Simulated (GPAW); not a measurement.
BAs (honeycomb monolayer), treated twice.

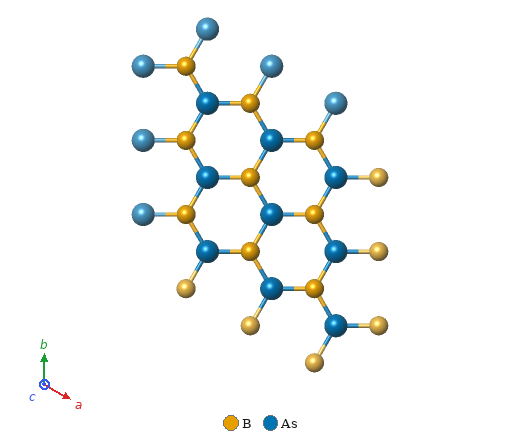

The structure (boron orange, arsenic blue). 3×3×1 cells are drawn. Some periodic images of atoms are drawn too.

The cell holds 2 atoms: 1 B and 1 As. Cell: a = 3.391 Å, b = 3.391 Å, c = 11.400 Å, α = 90.0°, β = 90.0°, γ = 120.0°. Vacuum lies along c.

```xyz
2
Lattice="3.3912 0.0000 0.0000 -1.6956 2.9369 0.0000 0.0000 0.0000 11.4000" Properties=species:S:1:pos:R:3
B     0.0000    1.9579    5.7000
As    1.6956    0.9790    5.7000
```

The structure was relaxed with PBE. The runs that relaxed it are not among those shown.

The first (GPAW, one-shot HSE06 on PBE, PAW, 12×12×1 mesh, static) moved the gap on the mesh from 0.76 eV to 1.19 eV.

**Question.** What gap does the second give (GPAW, G0W0 on PBE, extrapolated in the cutoff, PAW, 12×12×1 mesh, screening to 100 eV, full frequency, Hilbert transform)?

1.46 eV, that is +0.27 eV from the first. The hybrid holds a fixed share of exchange, while G0W0 computes the screening of this system.

These stock PAW sets were not made for GW; the filled d or f shell of As lies in the frozen core, which bears on start and correction.

In the G0W0, extrapolated in the cutoff run levels were corrected at 2 k points alone, so a gap called «on the mesh» is the least over those, and an edge elsewhere would be missed.

Wall times in the study that this comes from, which may hold more runs than are used here (GPAW, BAs, 2 atoms, k-mesh 12×12×1, cutoff 600 eV), all on 8 MPI ranks of Intel Xeon 6975P-C (Granite Rapids), shared host:

| run | level | bands | screening cutoff | frequencies | wall time |
| --- | --- | --- | --- | --- | --- |
| SCF | PBE | – | – | – | 5.6 s |
| states at fixed density | PBE | 267 | – | – | 71 s |
| hybrid levels | HSE06 on PBE | – | – | – | 7 s |
| G0W0 | PBE | – | 100 eV | full frequency | 18 min |

Each time is that of one step. Some steps read the files of earlier runs, which need not all be listed here.

[Paths, hosts, dates, memory and timing lines, banners, echoed tables and standing remarks are left out of the program output.]

[Logs are printed without paths, hosts, clocks, repeated set-up lines and the standing remarks that a program may print on its own settings, such as how far it seeks lower states.]

[Runs of the session that timed out or met a known fault of the program may be left out.]

[Hosts, paths, dates, database ids (printed as entryN), source tags and the programs' standing remarks are cut or masked in the printed files.]
